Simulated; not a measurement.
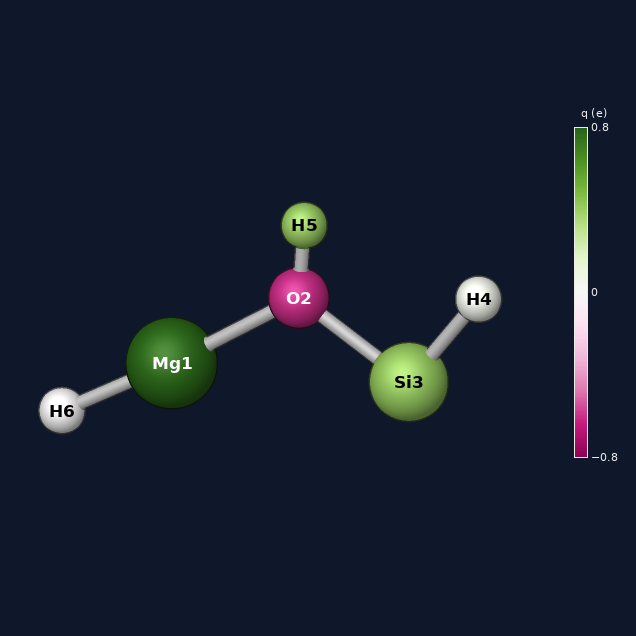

Atoms are coloured by their Mulliken charges. The species has charge +1 and is a spin singlet. The geometry was computed by an optimisation with PBE0-D4/def2-TZVP. No frequency run is at hand to confirm it as a minimum. Level of theory: RKS PBE0-D4/def2-TZVP.

List the Mulliken charges.

```tsv
atom	value (e)
Mg1	0.77
O2	−0.60
Si3	0.40
H4	0.04
H5	0.40
H6	−0.01
```

Mulliken values depend strongly on the basis set and can even reverse the polarity of a bond.

A run of the PBE0-D4/def2-TZVP calculation behind this (6 atoms in its input) took 27 s of wall time on 2 threads of Arm Neoverse N1. The host was shared, so the time is rough. The program was a development build.
